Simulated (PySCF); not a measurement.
# trimethylgallium (C3H9Ga): NMR shifts at several levels of theory, part 2 of 2

PySCF 2.14.0. Atoms count from 0. The steps go on from the part before.

### 9 NMR shieldings: KT2/pcSseg-2

Job settings and geometry (Å):

```
{"job": {"kind": "nmr", "xc": "KT2", "basis": "pcSseg-2", "pop": false}, "charge": 0, "multiplicity": 1}
C     -0.651650     1.828238     0.219866
Ga    -0.004424    -0.035280     0.088419
C      1.939464    -0.360747     0.226528
C     -1.292916    -1.506209    -0.185552
H     -0.267929     2.421480    -0.627239
H     -0.266939     2.306242     1.135771
H     -1.748882     1.902908     0.221627
H      2.493905     0.292585    -0.466891
H      2.219524    -1.404830     0.024552
H      2.285216    -0.103385     1.242221
H     -1.727590    -1.422293    -1.196751
H     -0.840223    -2.504142    -0.093133
H     -2.133652    -1.430992     0.522882
```

Method: GIAO KT2/pcSseg-2 NMR shielding, non-relativistic, gas phase.

Standard output:

```text
coarse grid: 45208 points
cycle   1  E = -2054.7512392166  dE = -6.036e-01  |g| = 9.950e-01  |ddm| = 2.239e+00
cycle   2  E = -2054.4974272009  dE =  2.538e-01  |g| = 1.532e+00  |ddm| = 1.401e+00
cycle   3  E = -2054.9218080153  dE = -4.244e-01  |g| = 1.527e-01  |ddm| = 9.145e-01
cycle   4  E = -2054.9218195136  dE = -1.150e-05  |g| = 8.985e-02  |ddm| = 7.887e-02
cycle   5  E = -2054.9233739180  dE = -1.554e-03  |g| = 1.911e-03  |ddm| = 5.219e-02
cycle   6  E = -2054.9233742512  dE = -3.332e-07  |g| = 1.476e-03  |ddm| = 4.388e-03
final grid: 95264 points
cycle   7  E = -2054.9233558003  dE =  3.391e-07  |g| = 2.427e-03  |ddm| = 4.571e-03
cycle   8  E = -2054.9233544378  dE =  1.362e-06  |g| = 4.698e-03  |ddm| = 4.821e-03
cycle   9  E = -2054.9233567936  dE = -2.356e-06  |g| = 4.213e-04  |ddm| = 2.201e-03
cycle  10  E = -2054.9233568477  dE = -5.419e-08  |g| = 1.298e-05  |ddm| = 5.706e-04
cycle  11  E = -2054.9233568478  dE = -4.866e-11  |g| = 2.835e-06  |ddm| = 1.429e-05
converged SCF energy = -2054.9233568478

GIAO shielding tensors (ppm)
atom      isotropic    diamagn.    paramagn.     s11        s22        s33       span
  0 C      181.497     240.575     -59.078    162.140    189.240    193.112     30.972
  1 Ga     936.026    2645.151   -1709.125    788.787    822.879   1196.413    407.626
  2 C      180.584     240.216     -59.632    161.886    186.645    193.221     31.334
  3 C      179.704     240.067     -60.363    161.760    184.335    193.017     31.256
  4 H       31.264      29.509       1.755     27.162     28.560     38.071     10.910
  5 H       31.120      29.404       1.716     26.824     28.732     37.804     10.980
  6 H       30.791      29.508       1.283     26.081     28.911     37.381     11.300
  7 H       31.011      29.410       1.601     26.674     28.733     37.625     10.951
  8 H       30.748      29.358       1.389     26.103     28.710     37.430     11.328
  9 H       31.209      29.267       1.942     27.149     28.559     37.918     10.769
 10 H       31.161      29.325       1.836     27.279     28.398     37.806     10.527
 11 H       30.699      29.311       1.388     26.043     28.685     37.369     11.327
 12 H       30.929      29.242       1.687     26.651     28.590     37.547     10.895
```

It took 82 s on 1 thread of Arm Neoverse N1, shared host; peak memory 1.2 GiB.

In short: δ C0 1.7, Ga1 784, H4 0.18 ppm (means over like atoms).

### 10 Nuclear shieldings: KT3/pcSseg-2

The job, as its differences from that of step 9:

```diff
@@ -1,2 +1,2 @@
-{"job": {"kind": "nmr", "xc": "KT2", "basis": "pcSseg-2", "pop": false}, "charge": 0, "multiplicity": 1}
+{"job": {"kind": "nmr", "xc": "KT3", "basis": "pcSseg-2", "pop": false}, "charge": 0, "multiplicity": 1}
 C     -0.651650     1.828238     0.219866
```

Method: GIAO KT3/pcSseg-2 NMR shielding, non-relativistic, gas phase.

Standard output:

```text
coarse grid: 45208 points
cycle   1  E = -2054.0953834395  dE = -6.277e-01  |g| = 9.593e-01  |ddm| = 2.264e+00
cycle   2  E = -2053.8497631422  dE =  2.456e-01  |g| = 1.442e+00  |ddm| = 1.552e+00
cycle   3  E = -2054.2677106115  dE = -4.179e-01  |g| = 1.484e-01  |ddm| = 1.039e+00
cycle   4  E = -2054.2676473707  dE =  6.324e-05  |g| = 8.877e-02  |ddm| = 7.178e-02
cycle   5  E = -2054.2690511002  dE = -1.404e-03  |g| = 4.083e-03  |ddm| = 5.462e-02
cycle   6  E = -2054.2690545145  dE = -3.414e-06  |g| = 2.871e-03  |ddm| = 9.312e-03
final grid: 95264 points
cycle   7  E = -2054.2690692223  dE =  1.573e-06  |g| = 5.012e-03  |ddm| = 8.326e-03
cycle   8  E = -2054.2690639331  dE =  5.289e-06  |g| = 9.537e-03  |ddm| = 9.088e-03
cycle   9  E = -2054.2690729201  dE = -8.987e-06  |g| = 7.170e-04  |ddm| = 4.246e-03
cycle  10  E = -2054.2690730838  dE = -1.637e-07  |g| = 5.860e-05  |ddm| = 9.926e-04
cycle  11  E = -2054.2690730847  dE = -8.940e-10  |g| = 2.327e-06  |ddm| = 4.262e-05
converged SCF energy = -2054.2690730847

GIAO shielding tensors (ppm)
atom      isotropic    diamagn.    paramagn.     s11        s22        s33       span
  0 C      182.422     239.995     -57.573    166.620    188.279    192.368     25.748
  1 Ga    1008.109    2646.162   -1638.054    891.846    923.815   1208.667    316.821
  2 C      181.588     239.618     -58.030    166.424    185.857    192.484     26.060
  3 C      180.786     239.356     -58.571    166.394    183.702    192.261     25.866
  4 H       31.507      29.526       1.982     27.442     28.829     38.252     10.810
  5 H       31.383      29.390       1.993     27.121     28.999     38.028     10.907
  6 H       31.117      29.491       1.625     26.425     29.181     37.745     11.320
  7 H       31.280      29.395       1.885     26.974     29.001     37.865     10.891
  8 H       31.072      29.312       1.760     26.438     28.984     37.795     11.357
  9 H       31.451      29.243       2.208     27.428     28.825     38.100     10.672
 10 H       31.403      29.318       2.085     27.552     28.669     37.988     10.436
 11 H       31.024      29.231       1.793     26.377     28.960     37.735     11.358
 12 H       31.205      29.162       2.043     26.951     28.860     37.803     10.853
```

Wall time 82 s (1 thread of Arm Neoverse N1, shared host); peak memory 1.2 GiB.

In short: δ C0 -0.3, Ga1 711, H4 0.08 ppm (means over like atoms).

### 11 Nuclear shieldings: B97-D/pcSseg-2

The job, as its differences from that of step 10:

```diff
@@ -1,2 +1,2 @@
-{"job": {"kind": "nmr", "xc": "KT3", "basis": "pcSseg-2", "pop": false}, "charge": 0, "multiplicity": 1}
+{"job": {"kind": "nmr", "xc": "B97-D", "basis": "pcSseg-2", "pop": false}, "charge": 0, "multiplicity": 1}
 C     -0.651650     1.828238     0.219866
```

Method: GIAO B97-D/pcSseg-2 NMR shielding, non-relativistic, gas phase.

Standard output:

```text
coarse grid: 45208 points
cycle   1  E = -2045.3531498148  dE = -6.156e-01  |g| = 1.208e+00  |ddm| = 2.356e+00
cycle   2  E = -2045.0248277423  dE =  3.283e-01  |g| = 1.888e+00  |ddm| = 1.536e+00
cycle   3  E = -2045.5521758183  dE = -5.273e-01  |g| = 1.631e-01  |ddm| = 1.033e+00
cycle   4  E = -2045.5516844450  dE =  4.914e-04  |g| = 1.035e-01  |ddm| = 9.100e-02
cycle   5  E = -2045.5539448977  dE = -2.260e-03  |g| = 2.374e-03  |ddm| = 6.261e-02
cycle   6  E = -2045.5539453242  dE = -4.265e-07  |g| = 1.411e-03  |ddm| = 4.727e-03
final grid: 95264 points
cycle   7  E = -2045.5539642966  dE =  1.523e-07  |g| = 2.197e-03  |ddm| = 5.117e-03
cycle   8  E = -2045.5539632136  dE =  1.083e-06  |g| = 4.177e-03  |ddm| = 4.304e-03
cycle   9  E = -2045.5539651728  dE = -1.959e-06  |g| = 4.195e-04  |ddm| = 1.959e-03
cycle  10  E = -2045.5539652218  dE = -4.900e-08  |g| = 1.443e-05  |ddm| = 5.112e-04
cycle  11  E = -2045.5539652219  dE = -5.411e-11  |g| = 7.017e-06  |ddm| = 1.881e-05
converged SCF energy = -2045.5539652219

GIAO shielding tensors (ppm)
atom      isotropic    diamagn.    paramagn.     s11        s22        s33       span
  0 C      178.374     241.064     -62.690    160.731    184.827    189.565     28.834
  1 Ga     903.015    2644.175   -1741.160    758.938    793.600   1156.506    397.568
  2 C      177.491     240.757     -63.266    160.493    182.284    189.696     29.203
  3 C      176.643     240.567     -63.924    160.429    180.032    189.468     29.039
  4 H       31.464      29.736       1.728     27.514     28.875     38.003     10.488
  5 H       31.335      29.615       1.719     27.194     29.045     37.764     10.570
  6 H       31.056      29.721       1.334     26.503     29.229     37.435     10.931
  7 H       31.231      29.615       1.616     27.050     29.047     37.597     10.547
  8 H       31.008      29.542       1.466     26.514     29.031     37.478     10.964
  9 H       31.406      29.464       1.942     27.500     28.869     37.850     10.350
 10 H       31.357      29.527       1.830     27.623     28.710     37.738     10.115
 11 H       30.959      29.466       1.493     26.455     29.007     37.416     10.961
 12 H       31.151      29.396       1.755     27.022     28.907     37.525     10.504
```

Wall time 79 s (1 thread of Arm Neoverse N1, shared host); peak memory 0.99 GiB.

This run: δ C0 1.5, Ga1 777, H4 0.18 ppm (means over like atoms).

### 12 Shielding tensors: B3LYP/pcSseg-2

The job, as its differences from that of step 11:

```diff
@@ -1,2 +1,2 @@
-{"job": {"kind": "nmr", "xc": "B97-D", "basis": "pcSseg-2", "pop": false}, "charge": 0, "multiplicity": 1}
+{"job": {"kind": "nmr", "xc": "B3LYP", "basis": "pcSseg-2", "pop": false}, "charge": 0, "multiplicity": 1}
 C     -0.651650     1.828238     0.219866
```

Method: GIAO B3LYP/pcSseg-2 NMR shielding, non-relativistic, gas phase.

Standard output:

```text
coarse grid: 45208 points
cycle   1  E = -2044.5793593484  dE = -6.032e-01  |g| = 1.320e+00  |ddm| = 2.311e+00
cycle   2  E = -2044.4072922706  dE =  1.721e-01  |g| = 1.842e+00  |ddm| = 1.153e+00
cycle   3  E = -2044.7502264869  dE = -3.429e-01  |g| = 1.280e-01  |ddm| = 6.860e-01
cycle   4  E = -2044.7504390396  dE = -2.126e-04  |g| = 6.811e-02  |ddm| = 7.420e-02
cycle   5  E = -2044.7515145662  dE = -1.076e-03  |g| = 1.620e-03  |ddm| = 4.158e-02
cycle   6  E = -2044.7515148326  dE = -2.664e-07  |g| = 3.192e-04  |ddm| = 1.356e-03
final grid: 95264 points
cycle   7  E = -2044.7515025854  dE = -4.762e-08  |g| = 3.791e-04  |ddm| = 2.539e-03
cycle   8  E = -2044.7515025759  dE =  9.561e-09  |g| = 5.867e-04  |ddm| = 6.124e-04
cycle   9  E = -2044.7515026107  dE = -3.485e-08  |g| = 6.407e-05  |ddm| = 2.451e-04
cycle  10  E = -2044.7515026116  dE = -8.858e-10  |g| = 6.504e-06  |ddm| = 6.080e-05
converged SCF energy = -2044.7515026116

GIAO shielding tensors (ppm)
atom      isotropic    diamagn.    paramagn.     s11        s22        s33       span
  0 C      179.641     238.614     -58.973    161.714    186.864    190.346     28.631
  1 Ga     928.058    2640.463   -1712.406    784.609    820.149   1179.415    394.806
  2 C      178.733     238.277     -59.544    161.480    184.292    190.427     28.947
  3 C      177.850     238.113     -60.263    161.367    181.968    190.215     28.848
  4 H       31.504      29.679       1.826     27.439     28.820     38.254     10.815
  5 H       31.372      29.603       1.769     27.110     28.996     38.011     10.901
  6 H       31.085      29.723       1.361     26.384     29.196     37.674     11.289
  7 H       31.271      29.582       1.689     26.968     29.002     37.844     10.876
  8 H       31.036      29.549       1.488     26.393     28.996     37.720     11.326
  9 H       31.448      29.450       1.998     27.426     28.818     38.101     10.675
 10 H       31.401      29.472       1.928     27.558     28.657     37.987     10.429
 11 H       30.990      29.500       1.490     26.340     28.972     37.659     11.319
 12 H       31.190      29.413       1.777     26.938     28.862     37.772     10.834
```

Run time: 66 s. Hardware: 1 thread of Arm Neoverse N1, shared host; peak memory 1.2 GiB.

This run: δ C0 0.5, Ga1 766, H4 0.13 ppm (means over like atoms).

### 13 Comparing the runs: NMR shifts

Shifts (ppm), means over like atoms, with basis size and wall time:

| run | C0 | H4 | Ga1 | functions | time |
| --- | --- | --- | --- | --- | --- |
| HF/pcSseg-2 | -4.6 | -0.09 | 582 | 297 | 49 s |
| LDA/pcSseg-2 | 2.9 | 0.25 | 886 | 297 | 68 s |
| PBE/pcSseg-2 | 1.2 | 0.17 | 800 | 297 | 82 s |
| BLYP/pcSseg-2 | 2.1 | 0.21 | 821 | 297 | 82 s |
| BP86/pcSseg-2 | 2.1 | 0.20 | 810 | 297 | 83 s |
| OPBE/pcSseg-2 | -1.3 | 0.02 | 694 | 297 | 84 s |
| KT2/pcSseg-2 | 1.7 | 0.18 | 784 | 297 | 82 s |
| KT3/pcSseg-2 | -0.3 | 0.08 | 711 | 297 | 82 s |
| B97-D/pcSseg-2 | 1.5 | 0.18 | 777 | 297 | 79 s |
| B3LYP/pcSseg-2 | 0.5 | 0.13 | 766 | 297 | 66 s |

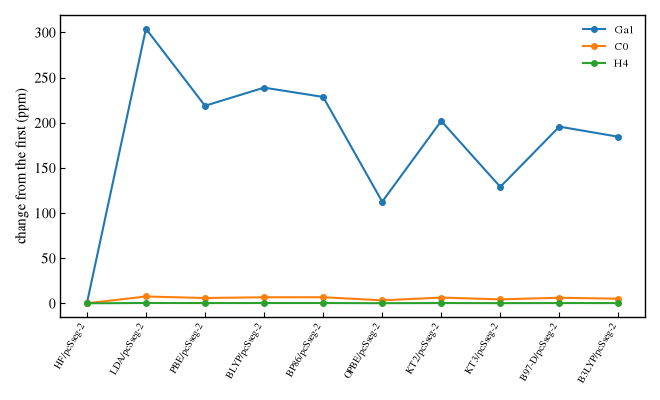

How the tabulated atoms move from run to run.

### 14 Outcome

What follows sums up all 2 parts.

| quantity | value |
| --- | --- |
| point group | C1 |
| rotational constants (main isotopes) | 5.01, 4.81, 2.57 GHz |
| 13C shifts against TMS (HF/pcSseg-2, means over atoms taken as alike) | -4.6 ppm |
| 1H shifts against TMS (HF/pcSseg-2, means over atoms taken as alike) | -0.09 ppm |
| 71Ga shifts against GaH4- (HF/pcSseg-2) | 582 ppm |
| range of the shift of Ga1 | 582 to 886 ppm |

In words: Single values in the summary come from the first run of each kind that ended normally (HF/pcSseg-2), which need not be the best level. Over 5 steps the energy fell by 0.120 eV; of the close pairs, Ga1–C2 changed most, 2.032 to 1.976 Å. No frequency check was run at this level, so the end point may be a saddle. At HF/pcSseg-2: Shielding is most anisotropic at Ga1 (span 194 ppm, paramagnetic term -1394 ppm). In ppm, Ga1 moves most: its shift spreads over 304 ppm, from 582 (HF/pcSseg-2) to 886 (LDA/pcSseg-2). Spin-orbit coupling is left out, which matters for shieldings and couplings at and beside the heavy atoms.
